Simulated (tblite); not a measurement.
**Geometry relaxation of CH9BN2Si**

CH9BN2Si, SMILES BN(C)[SiH2]N, computed with GFN2-xTB geometry optimisation, gas phase (tblite 0.8.0).

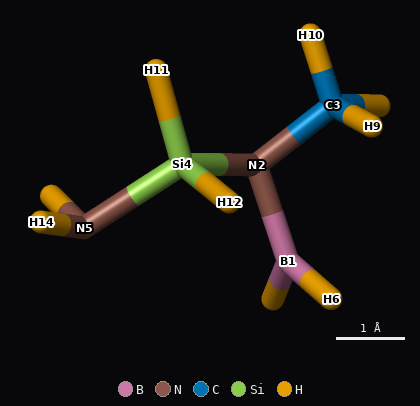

*The input geometry (stick view, seen at a tilt; atoms are numbered from 1 in the order of the input).*

Bond lengths as drawn: B–H 1.19 Å, B–N 1.52 Å, C–H 1.11 Å, C–N 1.46 Å, H–N 1.04 Å, H–Si 1.48 Å and N–Si 1.78 to 1.80 Å.

Input
```
{"job": {"xc": "GFN2-xTB", "basis": "xTB", "kind": "relax"}, "charge": 0, "multiplicity": 1}
B     -0.845200     1.272600    -0.792800
N     -0.473400    -0.184700    -0.585400
C     -1.601600    -0.931600    -0.024200
Si     0.898300    -0.225600     0.586800
N      2.338600     0.542200    -0.120800
H     -1.240300     1.940200     0.106700
H     -0.790400     1.747000    -1.877800
H     -2.454900    -0.902900    -0.740300
H     -1.944500    -0.511100     0.949200
H     -1.341800    -1.996900     0.121400
H      1.216500    -1.632800     0.919700
H      0.523500     0.469900     1.833300
H      2.593200    -0.022000    -0.956000
H      3.121300     0.435100     0.558000
```

The first line tells a small driver script what to run in tblite; the rest is the geometry in Å.

Launch command:
```bash
OMP_NUM_THREADS=1 python <driver script> task.json out
```

The program's output
```
step      E/eV     max force
  0    -423.25820    1.838
  1    -423.38695    1.104
  2    -423.46959    0.512
  3    -423.49730    0.559
  4    -423.54051    0.493
  5    -423.56710    0.590
  6    -423.63929    0.697
  7    -423.68909    0.746
  8    -423.71970    0.452
  9    -423.74275    0.458
 10    -423.77052    0.480
 11    -423.81488    0.856
 12    -423.86797    0.942
 13    -423.92743    0.657
 14    -423.98605    0.510
 15    -424.03115    0.597
 16    -424.09086    0.974
 17    -424.17474    0.846
 18    -424.14866    1.792
 19    -424.24863    1.131
 20    -424.29626    0.870
 21    -424.34480    0.413
 22    -424.39625    0.478
 23    -424.43648    0.469
 24    -424.48423    0.369
 25    -424.50318    0.378
 26    -424.52016    0.400
 27    -424.53482    0.335
 28    -424.55331    0.277
 29    -424.56297    0.289
 30    -424.56887    0.161
 31    -424.57092    0.128
 32    -424.57285    0.139
 33    -424.57483    0.151
 34    -424.57678    0.098
 35    -424.57821    0.086
 36    -424.57931    0.072
 37    -424.58024    0.075
 38    -424.58113    0.071
 39    -424.58202    0.059
 40    -424.58278    0.065
 41    -424.58335    0.069
 42    -424.58387    0.059
 43    -424.58453    0.063
 44    -424.58544    0.073
 45    -424.58662    0.101
 46    -424.58782    0.133
 47    -424.58905    0.145
 48    -424.59054    0.128
 49    -424.59218    0.102
 50    -424.59348    0.095
 51    -424.59443    0.074
 52    -424.59528    0.091
 53    -424.59641    0.092
 54    -424.59782    0.085
 55    -424.59987    0.125
 56    -424.60136    0.126
 57    -424.60386    0.108
 58    -424.60570    0.239
 59    -424.60738    0.118
 60    -424.60835    0.105
 61    -424.60902    0.070
 62    -424.60935    0.065
 63    -424.61038    0.065
 64    -424.61073    0.050
 65    -424.61133    0.058
 66    -424.61181    0.056
 67    -424.61231    0.050
 68    -424.61270    0.062
 69    -424.61306    0.069
 70    -424.61350    0.054
 71    -424.61403    0.060
 72    -424.61476    0.062
 73    -424.61523    0.062
 74    -424.61559    0.047
 75    -424.61590    0.043
 76    -424.61626    0.051
 77    -424.61652    0.074
 78    -424.61695    0.089
 79    -424.61735    0.081
 80    -424.61788    0.079
 81    -424.61821    0.074
 82    -424.61862    0.055
 83    -424.61916    0.084
 84    -424.61977    0.066
 85    -424.62039    0.062
 86    -424.62097    0.067
 87    -424.62156    0.120
 88    -424.62215    0.094
 89    -424.62299    0.063
 90    -424.62363    0.067
 91    -424.62409    0.068
 92    -424.62462    0.098
 93    -424.62523    0.077
 94    -424.62580    0.054
 95    -424.62627    0.060
 96    -424.62671    0.076
 97    -424.62726    0.081
 98    -424.62793    0.061
 99    -424.62860    0.064
100    -424.62930    0.069
101    -424.63016    0.099
102    -424.63113    0.098
103    -424.63212    0.086
104    -424.63292    0.079
105    -424.63351    0.046
106    -424.63402    0.048
107    -424.63438    0.055
108    -424.63453    0.082
109    -424.63482    0.032
110    -424.63495    0.025
111    -424.63507    0.026
112    -424.63518    0.022
113    -424.63530    0.025
114    -424.63540    0.023
115    -424.63553    0.031
116    -424.63573    0.037
117    -424.63598    0.038
118    -424.63617    0.032
119    -424.63627    0.021
120    -424.63632    0.016
121    -424.63637    0.024
122    -424.63644    0.027
123    -424.63651    0.024
124    -424.63657    0.021
125    -424.63663    0.016
126    -424.63669    0.021
127    -424.63674    0.019
128    -424.63680    0.020
129    -424.63688    0.023
130    -424.63701    0.039
131    -424.63722    0.054
132    -424.63747    0.056
133    -424.63770    0.040
134    -424.63789    0.025
135    -424.63804    0.029
136    -424.63817    0.037
137    -424.63830    0.058
138    -424.63848    0.041
139    -424.63868    0.034
140    -424.63888    0.031
141    -424.63904    0.032
142    -424.63922    0.027
143    -424.63932    0.045
144    -424.63948    0.039
145    -424.63977    0.066
146    -424.64020    0.071
147    -424.64067    0.053
148    -424.64101    0.063
149    -424.64145    0.063
150    -424.64189    0.060
151    -424.64257    0.069
152    -424.64285    0.048
153    -424.64308    0.044
154    -424.64307    0.037
155    -424.64321    0.020
156    -424.64325    0.020
157    -424.64330    0.022
158    -424.64334    0.021
159    -424.64337    0.018
160    -424.64339    0.015
161    -424.64340    0.011
162    -424.64341    0.010
163    -424.64342    0.009
164    -424.64343    0.006
165    -424.64344    0.005
166    -424.64344    0.005
167    -424.64345    0.005
168    -424.64345    0.004
169    -424.64345    0.004
170    -424.64345    0.003
```

Trajectory as extended XYZ (Å, eV, eV/Å), 12 frames, from step=0 to step=170
```
14
Properties=species:S:1:pos:R:3:forces:R:3 step=0 energy=-423.25820
B    -0.8452    1.2726   -0.7928    0.2580  -1.0220  -0.2080
N    -0.4734   -0.1847   -0.5854    0.3550   1.3930   1.1460
C    -1.6016   -0.9316   -0.0242   -0.4770  -0.0970  -0.0740
Si    0.8983   -0.2256    0.5868   -0.0100   0.2440  -0.8920
N     2.3386    0.5422   -0.1208    0.0250  -1.4030   0.3940
H    -1.2403    1.9402    0.1067   -0.1110  -0.3540  -0.2280
H    -0.7904    1.7470   -1.8778    0.2130  -0.2220   0.3440
H    -2.4549   -0.9029   -0.7403    0.5140   0.0590   0.4470
H    -1.9445   -0.5111    0.9492    0.0300  -0.2910  -0.4950
H    -1.3418   -1.9969    0.1214    0.0490   0.5550  -0.0270
H     1.2165   -1.6328    0.9197   -0.3190   0.0820  -0.1310
H     0.5235    0.4699    1.8333    0.2410  -0.0250  -0.0780
H     2.5932   -0.0220   -0.9560   -0.0420   0.8010   0.6680
H     3.1213    0.4351    0.5580   -0.7280   0.2780  -0.8650
14
Properties=species:S:1:pos:R:3:forces:R:3 step=15 energy=-424.03115
B    -0.8556    1.2582   -0.7701    0.1580  -0.1650  -0.1490
N    -0.4858   -0.0256   -0.2718   -0.1290  -0.0960  -0.1870
C    -1.6086   -0.8970    0.0431   -0.3770   0.0420   0.2180
Si    0.9617   -0.3393    0.6426    0.1270   0.3280  -0.4820
N     2.3053    0.4274   -0.1180    0.1790  -0.1460  -0.1590
H    -1.8166    1.8123   -0.3369    0.1040  -0.2860  -0.3360
H    -0.2321    1.6965   -1.6751    0.0520   0.1820   0.4780
H    -2.3502   -0.8655   -0.7570    0.0680   0.1080  -0.0060
H    -2.0855   -0.5663    0.9609   -0.2930   0.0370   0.2490
H    -1.3532   -1.9527    0.1837    0.3730   0.2450  -0.0850
H     0.8104   -1.7834    0.8361    0.3280  -0.1630  -0.0160
H     1.0292    0.3572    1.9138   -0.1150   0.0800   0.4520
H     2.5352    0.2306   -1.0845   -0.0620   0.0470   0.2420
H     3.1452    0.6471    0.4110   -0.4130  -0.2110  -0.2190
14
Properties=species:S:1:pos:R:3:forces:R:3 step=30 energy=-424.56887
B    -0.8222    1.2498   -0.7915    0.0700   0.0300  -0.1200
N    -0.5702    0.0640   -0.0990    0.0560  -0.0110  -0.0680
C    -1.6721   -0.8512    0.1508    0.0200   0.0090   0.0100
Si    0.9642   -0.3352    0.6552   -0.0090   0.0340   0.0430
N     2.2361    0.4300   -0.2033    0.0160   0.0370   0.0540
H    -1.9094    1.4781   -1.1822    0.0530  -0.0390   0.0240
H     0.0608    1.9910   -1.0111   -0.0780  -0.0640   0.0780
H    -2.3764   -0.8363   -0.6804    0.0280   0.0150  -0.0040
H    -2.2135   -0.5598    1.0532    0.0030  -0.0290   0.0710
H    -1.3112   -1.8718    0.2819   -0.0050   0.0170   0.0110
H     1.0529   -1.8088    0.6942   -0.0850   0.0460  -0.0430
H     1.0442    0.2229    2.0123   -0.0350  -0.0370  -0.0300
H     2.4094    0.2581   -1.1776   -0.1300  -0.0280  -0.0910
H     3.1068    0.5687    0.2753    0.0950   0.0180   0.0630
14
Properties=species:S:1:pos:R:3:forces:R:3 step=46 energy=-424.58782
B    -0.7954    1.2379   -0.8281    0.0230  -0.0200  -0.0290
N    -0.5535    0.0719   -0.1031   -0.0380  -0.0030   0.0210
C    -1.6514   -0.8402    0.1663   -0.0120  -0.0570  -0.0080
Si    0.9616   -0.3264    0.6858   -0.0350   0.0010  -0.0090
N     2.2237    0.4476   -0.1770   -0.0210   0.0210   0.0110
H    -1.8571    1.4184   -1.2962   -0.0190   0.0070   0.0070
H     0.0687    2.0115   -0.9717    0.0110  -0.0080  -0.0230
H    -2.3812   -0.8262   -0.6414   -0.0130   0.1320  -0.0080
H    -2.1562   -0.5649    1.0966   -0.0040  -0.0190  -0.0160
H    -1.2949   -1.8646    0.2665    0.0500  -0.0410   0.0540
H     0.9986   -1.8001    0.6615    0.0370  -0.0190   0.0270
H     1.0110    0.1797    2.0626    0.0050  -0.0050  -0.0500
H     2.2870    0.3357   -1.1747   -0.0260   0.0340  -0.0120
H     3.1382    0.5193    0.2308    0.0420  -0.0240   0.0350
14
Properties=species:S:1:pos:R:3:forces:R:3 step=61 energy=-424.60902
B    -0.7540    1.1831   -0.9038   -0.0050  -0.0080   0.0330
N    -0.5405    0.0635   -0.1040   -0.0060  -0.0290  -0.0020
C    -1.6486   -0.8288    0.1847   -0.0090  -0.0100   0.0120
Si    0.9575   -0.3327    0.7195    0.0110   0.0270  -0.0070
N     2.2113    0.5074   -0.0955    0.0360  -0.0500  -0.0330
H    -1.8120    1.3488   -1.3842   -0.0160   0.0240  -0.0300
H     0.1165    1.9410   -1.0856    0.0140   0.0030  -0.0260
H    -2.4409   -0.6971   -0.5507    0.0080   0.0060   0.0260
H    -2.0607   -0.6191    1.1755    0.0140  -0.0200   0.0060
H    -1.3257   -1.8710    0.1667   -0.0070   0.0060   0.0060
H     1.0483   -1.8053    0.6890   -0.0130   0.0120  -0.0220
H     0.9575    0.1470    2.1059   -0.0300  -0.0040  -0.0080
H     2.1226    0.6448   -1.0893    0.0130   0.0230   0.0170
H     3.1682    0.3180    0.1495   -0.0100   0.0190   0.0280
14
Properties=species:S:1:pos:R:3:forces:R:3 step=77 energy=-424.61652
B    -0.7448    1.1397   -0.9731   -0.0180   0.0090  -0.0040
N    -0.5444    0.0521   -0.1314   -0.0090   0.0150   0.0010
C    -1.6494   -0.8217    0.2184   -0.0190   0.0010  -0.0100
Si    0.9499   -0.3350    0.7053    0.0030   0.0170   0.0140
N     2.2409    0.5043   -0.0442    0.0380  -0.0020   0.0100
H    -1.8073    1.3406   -1.4331    0.0050  -0.0300  -0.0020
H     0.1514    1.8521   -1.2172   -0.0090   0.0100  -0.0200
H    -2.5150   -0.6107   -0.4068    0.0180   0.0220  -0.0010
H    -1.9391   -0.6836    1.2638    0.0390   0.0000  -0.0120
H    -1.3674   -1.8675    0.0819   -0.0220  -0.0020   0.0110
H     1.0609   -1.8034    0.6587    0.0140  -0.0100  -0.0250
H     0.8410    0.1284    2.0953    0.0230  -0.0160   0.0090
H     2.1294    0.8711   -0.9747    0.0060  -0.0410   0.0330
H     3.1929    0.2332    0.1348   -0.0690   0.0270  -0.0050
14
Properties=species:S:1:pos:R:3:forces:R:3 step=92 energy=-424.62462
B    -0.7564    1.0971   -1.0500    0.0270   0.0480   0.0150
N    -0.5423    0.0690   -0.1398   -0.0150  -0.0240  -0.0240
C    -1.6460   -0.7868    0.2528   -0.0550  -0.0120   0.0150
Si    0.9478   -0.3452    0.6912   -0.0030  -0.0080   0.0170
N     2.2515    0.5529    0.0364   -0.0350   0.0490  -0.0770
H    -1.8276    1.2630   -1.5057    0.0220  -0.0250   0.0110
H     0.1256    1.8034   -1.3554    0.0440  -0.0180  -0.0030
H    -2.5583   -0.4864   -0.2572   -0.0080   0.0030  -0.0150
H    -1.8169   -0.7245    1.3291    0.0110  -0.0100   0.0320
H    -1.4362   -1.8299    0.0049    0.0040   0.0060   0.0090
H     1.0857   -1.8066    0.5499   -0.0060  -0.0090  -0.0090
H     0.8186    0.0255    2.1075   -0.0030  -0.0110  -0.0200
H     2.1624    0.9255   -0.8951    0.0100  -0.0120   0.0340
H     3.1914    0.2426    0.2094    0.0080   0.0230   0.0150
14
Properties=species:S:1:pos:R:3:forces:R:3 step=108 energy=-424.63453
B    -0.7444    1.0588   -1.0938   -0.0050   0.0160   0.0050
N    -0.5542    0.0580   -0.1480    0.0190  -0.0060  -0.0020
C    -1.6698   -0.7548    0.3018   -0.0130   0.0020  -0.0360
Si    0.9510   -0.3870    0.6313    0.0240  -0.0240   0.0470
N     2.2170    0.6150    0.0580    0.0530  -0.0070  -0.0090
H    -1.8188    1.2498   -1.5288   -0.0050   0.0000  -0.0020
H     0.1649    1.7052   -1.4500   -0.0080  -0.0270   0.0030
H    -2.6006   -0.3827   -0.1215    0.0000   0.0000   0.0210
H    -1.7442   -0.7369    1.3917   -0.0080   0.0040  -0.0350
H    -1.5405   -1.7952   -0.0107    0.0080   0.0300   0.0290
H     1.1002   -1.8362    0.3861    0.0170   0.0140  -0.0040
H     0.8489   -0.1129    2.0695   -0.0150  -0.0170  -0.0030
H     2.2426    0.8614   -0.9180    0.0020  -0.0010   0.0270
H     3.1474    0.4571    0.4101   -0.0690   0.0160  -0.0420
14
Properties=species:S:1:pos:R:3:forces:R:3 step=123 energy=-424.63651
B    -0.7293    1.0371   -1.1130   -0.0020  -0.0100   0.0040
N    -0.5452    0.0527   -0.1487   -0.0100  -0.0100  -0.0040
C    -1.6714   -0.7393    0.3114    0.0010   0.0050   0.0000
Si    0.9564   -0.4021    0.6356   -0.0160   0.0150  -0.0100
N     2.2041    0.6316    0.0799    0.0110   0.0000   0.0090
H    -1.8060    1.2379   -1.5396    0.0180  -0.0010   0.0030
H     0.1878    1.6550   -1.4980   -0.0140  -0.0020   0.0020
H    -2.6024   -0.3418   -0.0863   -0.0030   0.0020  -0.0040
H    -1.7258   -0.7351    1.4018   -0.0030   0.0070  -0.0020
H    -1.5704   -1.7776   -0.0151    0.0070   0.0020   0.0100
H     1.1358   -1.8405    0.3596    0.0020  -0.0130  -0.0080
H     0.8226   -0.1675    2.0778    0.0080   0.0000  -0.0030
H     2.1990    0.9192   -0.8844    0.0020   0.0110   0.0020
H     3.1443    0.4699    0.3969   -0.0020  -0.0040   0.0020
14
Properties=species:S:1:pos:R:3:forces:R:3 step=139 energy=-424.63868
B    -0.7098    0.9664   -1.1779    0.0100  -0.0130   0.0180
N    -0.5403    0.0371   -0.1584   -0.0060   0.0000   0.0130
C    -1.6840   -0.6943    0.3559    0.0020  -0.0040  -0.0070
Si    0.9677   -0.4409    0.6019    0.0150   0.0200  -0.0070
N     2.1906    0.6769    0.1615   -0.0080  -0.0030  -0.0180
H    -1.7843    1.1762   -1.6019   -0.0090   0.0060   0.0000
H     0.2183    1.5318   -1.6140    0.0020   0.0030  -0.0110
H    -2.6102   -0.2586   -0.0121   -0.0020   0.0080  -0.0070
H    -1.6970   -0.6752    1.4471    0.0040   0.0090  -0.0050
H    -1.6459   -1.7395    0.0386    0.0160  -0.0110   0.0130
H     1.1972   -1.8491    0.2193   -0.0020   0.0210  -0.0080
H     0.8094   -0.3231    2.0567   -0.0070  -0.0080  -0.0120
H     2.1424    1.1190   -0.7421   -0.0110  -0.0230   0.0220
H     3.1450    0.4727    0.4032   -0.0060  -0.0060   0.0090
14
Properties=species:S:1:pos:R:3:forces:R:3 step=154 energy=-424.64307
B    -0.6996    0.9283   -1.2117   -0.0010   0.0060   0.0080
N    -0.5367    0.0241   -0.1695   -0.0180  -0.0020  -0.0230
C    -1.6888   -0.6484    0.4029    0.0290   0.0150  -0.0170
Si    0.9826   -0.4955    0.5406   -0.0130   0.0090  -0.0190
N     2.1633    0.7074    0.2293   -0.0160  -0.0180   0.0220
H    -1.7776    1.1743   -1.6091    0.0110  -0.0070   0.0020
H     0.2382    1.4377   -1.6977   -0.0140  -0.0040   0.0060
H    -2.6050   -0.3082   -0.0741   -0.0010   0.0110  -0.0160
H    -1.7576   -0.4480    1.4730    0.0040   0.0050   0.0340
H    -1.6067   -1.7285    0.2678    0.0000  -0.0280   0.0040
H     1.2495   -1.8464    0.0085    0.0050   0.0060  -0.0030
H     0.8179   -0.5399    1.9958   -0.0040  -0.0040   0.0270
H     2.0952    1.2279   -0.6289    0.0060   0.0180  -0.0290
H     3.1246    0.5148    0.4509    0.0130  -0.0080   0.0050
14
Properties=species:S:1:pos:R:3:forces:R:3 step=170 energy=-424.64345
B    -0.7061    0.9352   -1.2087    0.0000  -0.0020   0.0000
N    -0.5389    0.0241   -0.1737    0.0000  -0.0010  -0.0010
C    -1.6872   -0.6490    0.4040   -0.0010   0.0000   0.0000
Si    0.9808   -0.4953    0.5341    0.0020  -0.0010   0.0000
N     2.1657    0.7052    0.2290    0.0000   0.0000   0.0000
H    -1.7847    1.1770   -1.6052   -0.0010   0.0010   0.0000
H     0.2294    1.4508   -1.6908   -0.0010   0.0010   0.0000
H    -2.6022   -0.3312   -0.0911    0.0000   0.0020  -0.0020
H    -1.7687   -0.4226    1.4692    0.0000   0.0000   0.0010
H    -1.5914   -1.7320    0.2979    0.0010   0.0000   0.0000
H     1.2492   -1.8426   -0.0059    0.0000  -0.0020  -0.0010
H     0.8176   -0.5481    1.9904   -0.0010   0.0010   0.0020
H     2.1121    1.2192   -0.6350    0.0010   0.0000   0.0010
H     3.1236    0.5087    0.4636   -0.0020   0.0010  -0.0010
```

Key numbers

```json
{"quantity": "outcome", "value": "converged"}
{"quantity": "total energy", "value": "−424.6435 eV"}
{"quantity": "hardware", "value": "1 CPU thread, shared host"}
{"quantity": "wall time", "value": "0.67 s"}
{"quantity": "peak memory", "value": "0.18 GiB"}
```

Hardware used: one thread of Arm Neoverse V2. The machine was shared with other jobs.
